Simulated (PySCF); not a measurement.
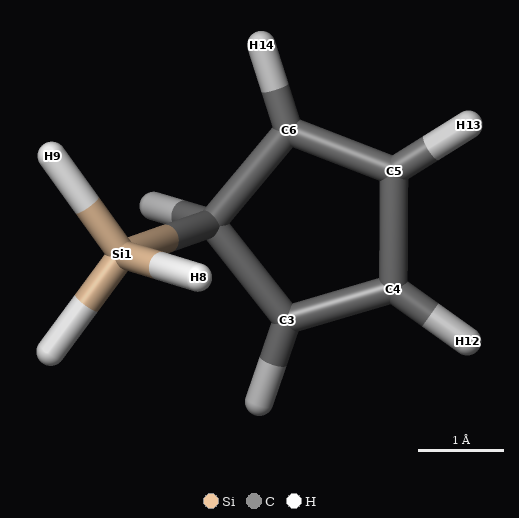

**Figure 1.** The input geometry (stick view, seen at a tilt; atoms are numbered from 1 in the order of the input). Bond lengths as drawn: C–C 1.35 to 1.48 Å, C–H 1.07 to 1.09 Å, C–Si 1.92 Å and H–Si 1.46 Å.

Run report: C₅H₈Si, NMR shielding calculation

C₅H₈Si, SMILES [SiH3]C1C=CC=C1, computed with GIAO CAM-B3LYP/pcSseg-1 NMR shielding, non-relativistic, IEF-PCM acetonitrile (PySCF 2.14.0).

The geometry comes from this level: GFN2-xTB. Figures and captions count atoms from 1; the log counts them from 0 in places.

**Input**
```
{"job": {"xc": "CAM-B3LYP", "basis": "pcSseg-1", "solvent": "acetonitrile", "kind": "nmr", "pop": false}, "charge": 0, "multiplicity": 1}
Si    -1.805552    -0.147592     0.568708
C     -0.214397    -0.695354    -0.363680
C      0.872618    -0.755777     0.633679
C      1.720865     0.270705     0.426989
C      1.295294     1.004594    -0.730490
C      0.186014     0.428299    -1.233762
H     -2.169304    -1.205969     1.513900
H     -1.537968     1.106883     1.265576
H     -2.878651     0.016728    -0.414825
H     -0.430361    -1.629729    -0.876816
H      0.927309    -1.500814     1.406501
H      2.591159     0.513796     1.011246
H      1.806835     1.866484    -1.122029
H     -0.364541     0.727274    -2.107163
```

The first line tells a small driver script what to run in PySCF; the rest is the geometry in Å.

Run on 1 CPU thread, shared host.

Launch command:
```bash
OMP_NUM_THREADS=1 python <driver script> task.json out
```

**What the program printed**
```
coarse grid: 12016 points
cycle   1  E = -484.5800182057  dE =  1.003e+00  |g| = 3.150e-01  |ddm| = 3.386e+00
cycle   2  E = -484.5944466082  dE = -1.443e-02  |g| = 2.478e-01  |ddm| = 6.023e-01
cycle   3  E = -484.6097651071  dE = -1.532e-02  |g| = 3.007e-02  |ddm| = 2.395e-01
cycle   4  E = -484.6100393093  dE = -2.742e-04  |g| = 1.025e-02  |ddm| = 5.370e-02
cycle   5  E = -484.6100623522  dE = -2.304e-05  |g| = 3.476e-03  |ddm| = 1.150e-02
cycle   6  E = -484.6100659412  dE = -3.589e-06  |g| = 1.023e-03  |ddm| = 3.854e-03
final grid: 110944 points
cycle   7  E = -484.6569746219  dE = -2.256e-05  |g| = 3.565e-03  |ddm| = 1.953e-02
cycle   8  E = -484.6569751943  dE = -5.724e-07  |g| = 3.371e-03  |ddm| = 6.508e-03
cycle   9  E = -484.6569779738  dE = -2.779e-06  |g| = 3.307e-04  |ddm| = 2.780e-03
cycle  10  E = -484.6569779957  dE = -2.191e-08  |g| = 1.571e-04  |ddm| = 4.031e-04
cycle  11  E = -484.6569780024  dE = -6.763e-09  |g| = 3.901e-05  |ddm| = 1.815e-04
cycle  12  E = -484.6569780029  dE = -4.691e-10  |g| = 7.724e-06  |ddm| = 4.878e-05
```

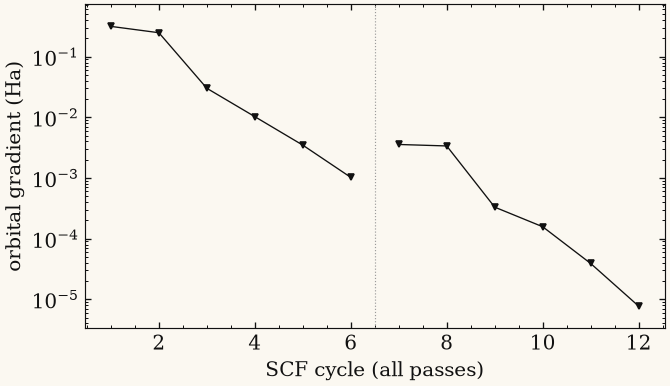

**Figure 2.** Convergence of the self-consistent field: orbital gradient against the SCF cycle. The dotted line marks the change from a coarse to the final integration grid. The first 6 cycles use a coarse grid, the final grid takes over at cycle 7, and the field converges after 12 cycles in all.

```
converged SCF energy = -484.6569780029

GIAO shielding tensors (ppm)
atom      isotropic    diamagn.    paramagn.     s11        s22        s33       span
  0 Si     401.414     878.613    -477.199    348.458    397.130    458.653    110.195
  1 C      135.610     252.595    -116.986    116.755    141.894    148.180     31.425
  2 C       36.450     254.950    -218.500    -73.303     26.255    156.399    229.702
  3 C       45.291     252.955    -207.664    -58.567     43.702    150.738    209.305
  4 C       45.296     252.963    -207.666    -58.561     43.704    150.744    209.305
  5 C       36.452     254.949    -218.497    -73.302     26.261    156.397    229.699
  6 H       27.553      29.060      -1.507     23.964     25.454     33.241      9.278
  7 H       29.322      29.157       0.165     25.280     28.207     34.479      9.199
  8 H       27.552      29.058      -1.506     23.963     25.453     33.241      9.278
  9 H       28.051      30.082      -2.032     23.894     25.914     34.344     10.450
 10 H       24.706      32.067      -7.361     23.053     24.304     26.760      3.707
 11 H       24.760      31.078      -6.318     22.997     23.900     27.382      4.385
 12 H       24.760      31.076      -6.316     22.997     23.901     27.382      4.384
 13 H       24.706      32.063      -7.357     23.054     24.305     26.759      3.705
```

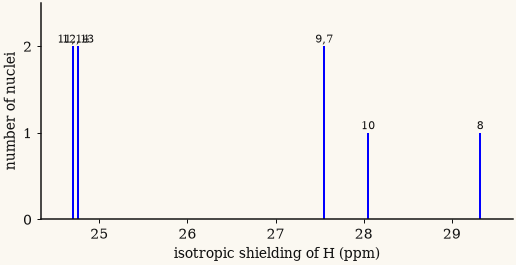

**Figure 3.** Isotropic shieldings of the hydrogen nuclei in this fixed geometry, labelled by atom number; shielding grows to the right, so chemical shift grows to the left. The least shielded is H11 (24.7 ppm), the most shielded H8 (29.3 ppm).

**Summary**

```csv
quantity,value
outcome,converged
total energy,−484.656978 hartree
HOMO,−7.70 eV
LUMO,0.65 eV
dipole moment,0.71 D
"isotropic shielding, Si",401.4 ppm
"isotropic shielding, C",36.5 to 135.6 ppm
"isotropic shielding, H",24.7 to 29.3 ppm
wall time,13 s
peak memory,0.83 GiB
```

Hardware: one thread of Intel Xeon 6975P-C. The machine was shared with other jobs.
